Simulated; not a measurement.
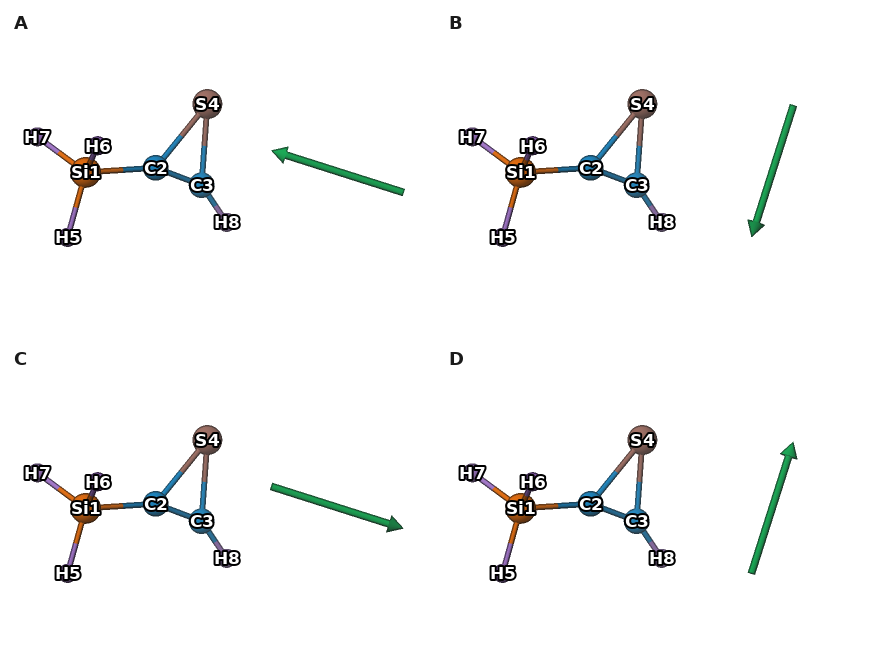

The same molecule four times, each with an arrow. Computed geometry: PBE0-D4/def2-TZVP optimisation. No frequency run is at hand to confirm it as a minimum. Method: RKS PBE0-D4/def2-TZVP.

### Which arrow points along the dipole moment, from the negative to the positive end?

B. The dipole moment is 2.16 D; it points from the side of S4 to the side of H5 (the outermost atoms at the two ends).

Cost: the PBE0-D4/def2-TZVP relaxation behind this (8 atoms in its input) took 42 s (wall time) on 2 threads of Arm Neoverse V2. The host was shared, so the time is rough. The program was a development build.
